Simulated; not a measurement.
A series of calculations on Ge2H7OCl

**1. Relaxation**

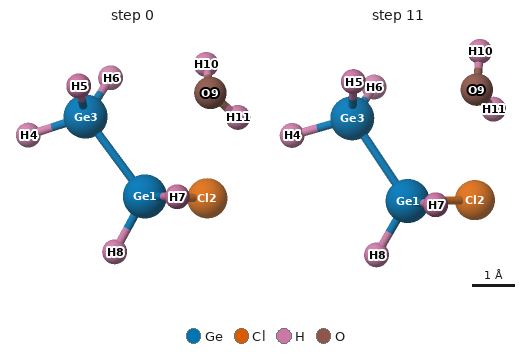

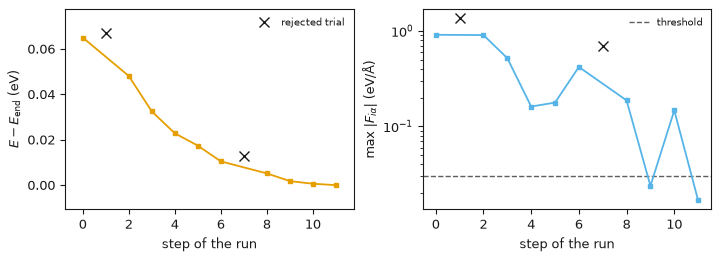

First and last geometry of a relaxation of Ge2H7OCl, with the history of the run. The picture is a ball-and-stick view, seen face on.

The run was meant to prepare an end point of a later path (reaction) calculation, from a guessed geometry; whether the relaxed structure still is that end point isn't judged here.

Computed with RKS BHLYP/def2-SVP. (no spin polarisation; force threshold 0.03 eV/Å; at most 50 steps)

Question: Did the run converge, and what did it change?

Answer: It converged. The energy falls by 0.065 eV in 9 accepted moves (11 points after the start). The largest force component goes from 0.91 to 0.017 eV/Å. The line search rejected the trial steps at points 1, 7 of the run, counted from 0. The forces were under the threshold at step 9 (counted from 0), but the run went on from there. The largest move after the best rigid fit is that of H10, 0.56 Å. Largest moves by element: H 0.56 Å, Cl 0.16 Å, Ge 0.12 Å, O 0.09 Å. Some distances before and after: O9–H11 0.977 → 0.959 Å, Ge1–Cl2 2.213 → 2.202 Å. Bond angles that change, for instance: H10–O9–H11 103.0° → 105.5°.

Limits of the set-up: the start holds two separate molecules, 2.5 Å apart at their closest, whose relative position is a soft coordinate and is computed without a dispersion correction.

**2. Relaxation**

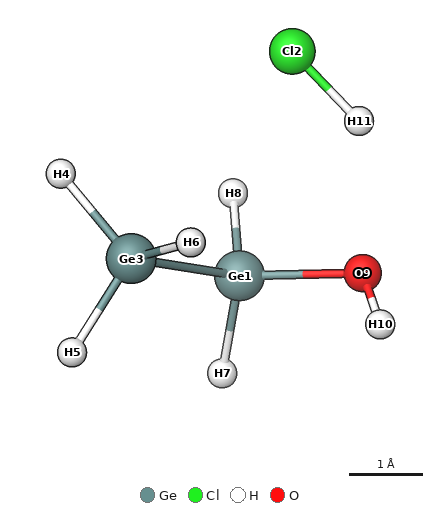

Ge2H7OCl, before the relaxation. The picture is a ball-and-stick view, seen at a tilt.

The run was meant to prepare an end point of a later path (reaction) calculation, from a guessed geometry; whether the relaxed structure still is that end point isn't judged here.

These are results of RKS BHLYP/def2-SVP, not measurements.

Input file:
```yaml
crystal:
  periodic: [false, false, false]
  atoms:
    - { symbol: Ge, position_ang: [0.148626, 0.6515, -0.344388] }
    - { symbol: Cl, position_ang: [1.099743, -0.927354, 2.547775] }
    - { symbol: Ge, position_ang: [2.382961, -0.213382, -0.808866] }
    - { symbol: H, position_ang: [2.411769, -1.741113, -0.736012] }
    - { symbol: H, position_ang: [2.812993, 0.219641, -2.218493] }
    - { symbol: H, position_ang: [3.384383, 0.364607, 0.193993] }
    - { symbol: H, position_ang: [-0.430941, 1.366369, -1.579971] }
    - { symbol: H, position_ang: [-0.843622, -0.396012, 0.143913] }
    - { symbol: O, position_ang: [0.230292, 1.833341, 0.988216] }
    - { symbol: H, position_ang: [0.76459, 2.602925, 0.806493] }
    - { symbol: H, position_ang: [0.820507, 0.371479, 2.523441] }
basis:
  gaussian: { orbitals: def2-SVP }
hamiltonian:
  xc: { name: BHLYP }
relax:
  f_tol: 0.03
  max_steps: 50
```

Launched with:
```bash
dft run input.yaml --threads 4 --pin off --max-ram 5120MiB --backend cpu --events-out ev --progress --plain --runs-dir out
```

Predict the outcome.

The largest move after the best rigid fit is that of H8, 0.69 Å. Largest moves by element: H 0.69 Å, Cl 0.58 Å, O 0.46 Å, Ge 0.17 Å. Among the contacts that change: Ge1–Cl2 3.430 → 3.882 Å, Ge1–O9 1.783 → 1.809 Å, Cl2–H11 1.329 → 1.307 Å, Ge1–H7 1.541 → 1.536 Å. Among other motions, groups turn about Ge1–Ge3 by about 45°, Ge1–O9 by about 25°. Over 13 accepted moves (14 points after the start) the energy falls by 16.5 kJ/mol. The largest force component goes from 1.2 to 0.016 eV/Å. The line search rejected the trial step at point 5 of the run, counted from 0.

Final geometry:

```xyz
11

Ge    0.1791    0.7289   -0.4879
Cl    1.4686   -0.6527    2.9025
Ge    2.3716   -0.2715   -0.8482
H     2.4364   -1.6773   -0.2598
H     2.6261   -0.3391   -2.3603
H     3.4366    0.6229   -0.2098
H    -0.0936    1.8927   -1.4524
H    -0.9768   -0.2682   -0.5219
O     0.1034    1.4313    1.1775
H     0.4065    2.3350    1.2443
H     0.8233    0.3301    2.3323
```

The end point in the same view:

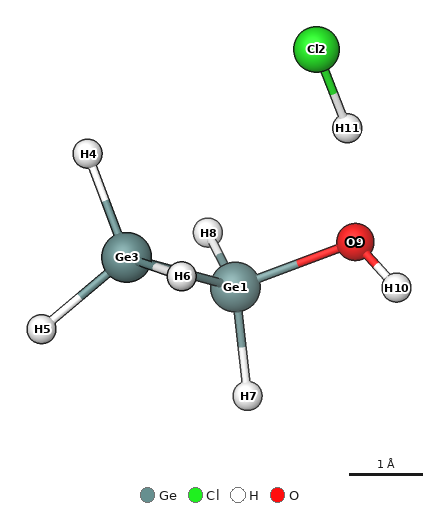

Limits of the set-up: the start holds two separate molecules, 2.2 Å apart at their closest, whose relative position is a soft coordinate and is computed without a dispersion correction.

**3. Path**

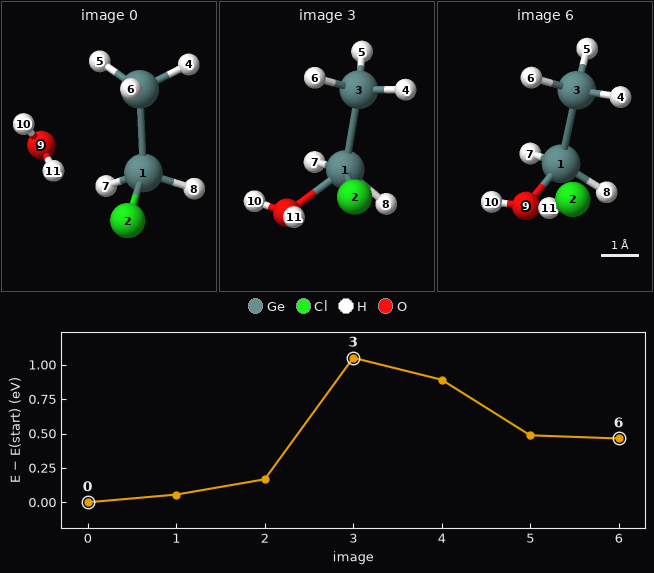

A search for the minimum-energy path of Ge$_{2}$H$_{7}$OCl, made up at the start of Ge₂H₅Cl and H₂O by the nudged elastic band. Images are numbered from 0 (start) to 6 (end). The picture is a ball-and-stick view, seen at a tilt.

Theory: RKS BHLYP/def2-SVP. Settings: 5 movable images; climbing image; force threshold 0.05 eV/Å; iteration limit 60; starting path through a guess of the saddle point.

Question: Read off the barrier and say what moves.

Answer: Breaking: Ge1–Cl2 (2.20 → 2.61 at the top → 3.88 Å), O9–H11 (0.96 → 0.99 at the top → 1.75 Å). Forming: Cl2–H11 (2.46 → 2.01 at the top → 1.31 Å), Ge1–O9 (3.18 → 2.07 at the top → 1.81 Å). Forward barrier 1.05 eV, backward barrier 0.59 eV, with image 3 at the top; the reaction energy is +0.46 eV. The band is converged. At the top, the vibrational analysis gives one imaginary mode (129i cm⁻¹), as a transition state must have.

Limits of the set-up: the start holds two separate molecules, 2.5 Å apart at their closest, whose relative position is a soft coordinate and is computed without a dispersion correction.

Cost: 9.4 min on 4 threads of Arm Neoverse V1, on a shared host, peak memory 0.4 GiB.
